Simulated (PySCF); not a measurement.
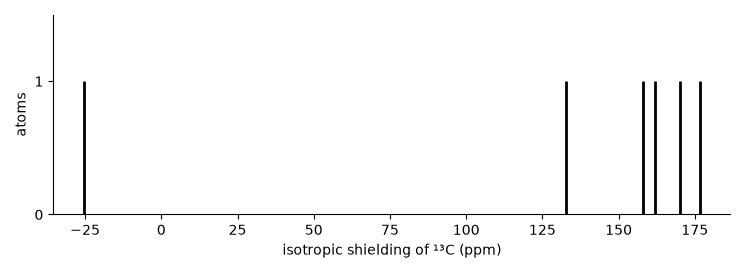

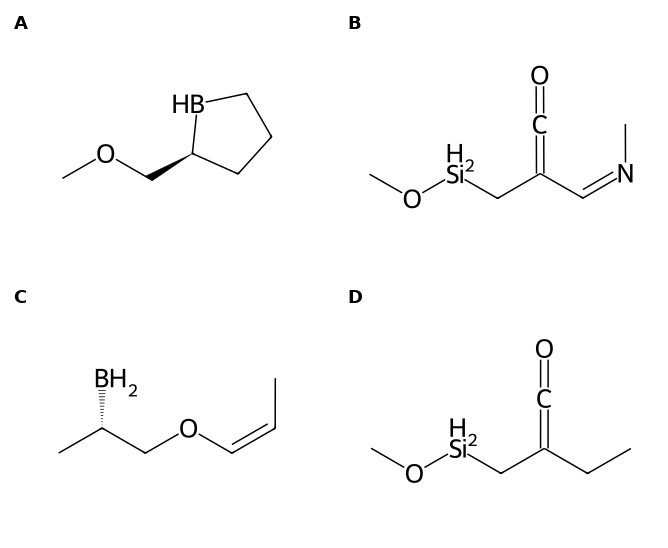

The sticks are computed shieldings of one of the molecules, for one fixed geometry (GFN2-xTB) with near-equal lines merged to their mean. Low shielding means a high chemical shift. Method: GIAO PBE0/pcSseg-1 NMR shielding, non-relativistic, gas phase (PySCF 2.14.0).

Match the spectrum to a structure.

Answer. D, `CCC(=C=O)C[SiH2]OC`. Its 6 C atoms give lines at −25.4, 132.7, 158.0, 162.0, 170.3, 176.6 ppm.

The geometry is semi-empirical. Around B, Si such bond lengths and angles can be off by a tenth of an ångström or more and by several degrees, and values that hang on the shape move with them.

Time and hardware: 4 timed runs behind this (PBE0/pcSseg-1 NMR shielding; inputs of 21 atoms) took 69 s to 2 min of wall time each, on one thread of Arm Neoverse N1. The hosts were shared, so the times are rough.
